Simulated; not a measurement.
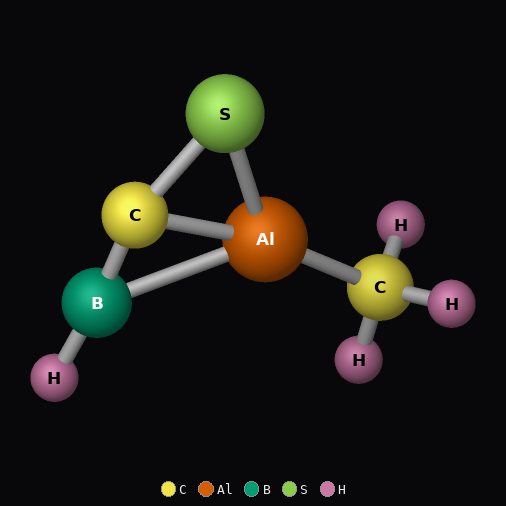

The picture shows the input geometry.

The calculation was set up as follows.

```yaml
crystal:
  periodic: [false, false, false]
  atoms:
    - {symbol: C, position_ang: [-0.747570, -1.138251, -1.037550]}
    - {symbol: Al, position_ang: [0.379866, 0.189702, -0.208350]}
    - {symbol: B, position_ang: [0.340112, 1.184556, 1.836404]}
    - {symbol: C, position_ang: [1.272378, 1.477779, 0.913090]}
    - {symbol: S, position_ang: [2.150358, 1.423684, -0.606128]}
    - {symbol: H, position_ang: [-1.539984, -1.468687, -0.364997]}
    - {symbol: H, position_ang: [-0.148910, -2.004344, -1.329453]}
    - {symbol: H, position_ang: [-1.202432, -0.726103, -1.941504]}
    - {symbol: H, position_ang: [-0.415419, 1.015162, 2.721487]}
basis:
  gaussian: {orbitals: "6-31G*"}
hamiltonian: {xc: {name: PBE}}
md: {timestep: 2 fs, n_steps: 50, ensemble: nvt_langevin, temperature: 1000, initial_velocities: maxwell_boltzmann, friction: 0.01, seed: 79}
```

Command:

```sh
dft run in.yaml --threads 2 --pin off --events-out ev --progress --plain --max-ram 4352MiB
```

Output (its end):

```
mean field -20232.45633220 eV, -743.5290561568 hartree, gradient 1.3e-5 eV, S^2 0.000000; 1 other end points of the search recorded, 0 dependent functions left out
the calculation of the forces begins
reference -20232.45637151 eV, -743.5290576015 hartree; 25, 25 occupied and 66, 66 virtual orbitals, 1057 factors
md step    50: t =   100.00 fs  T =   638.5 K  F+E_penalty+E_count = -20232.45633220 eV  E_kin = 0.742848 eV  (30 SCF iters)
Total energy: -20232.45637151 eV, -743.5290576015 hartree
Atom 0 at    -0.318967    -1.488880    -1.093376 Å, force    -1.183267    -0.015164     1.927257 eV/Å
Atom 1 at     0.583168    -0.016945    -0.285780 Å, force    -0.471741     0.230946     0.202600 eV/Å
Atom 2 at    -0.108712     1.420367     1.319782 Å, force    -3.982793    -0.614788     3.613040 eV/Å
Atom 3 at     1.050674     1.526122     0.755010 Å, force     3.848527     1.089973    -2.392488 eV/Å
Atom 4 at     1.995110     1.565121    -0.710500 Å, force     1.608514     0.380502    -0.967118 eV/Å
Atom 5 at     0.251243    -2.408716    -0.772220 Å, force    -0.970263     0.350289    -0.976466 eV/Å
Atom 6 at    -0.528814    -1.203911    -2.101488 Å, force     0.695062    -0.531060    -1.553777 eV/Å
Atom 7 at    -1.382202    -1.388803    -0.687825 Å, force     1.094773    -0.765722     0.273328 eV/Å
Atom 8 at    -0.616952     1.359386     2.389820 Å, force    -0.638813    -0.124976    -0.126377 eV/Å
Dipole moment:    -0.307178    -0.762932    -0.266629 e Å
```

The calculation finished and met its thresholds.

Timing: the calculation behind this (9 atoms in its input) took 2.3 min of wall time on 2 threads of AMD EPYC 7R43. The host was shared, and the program was a development build.
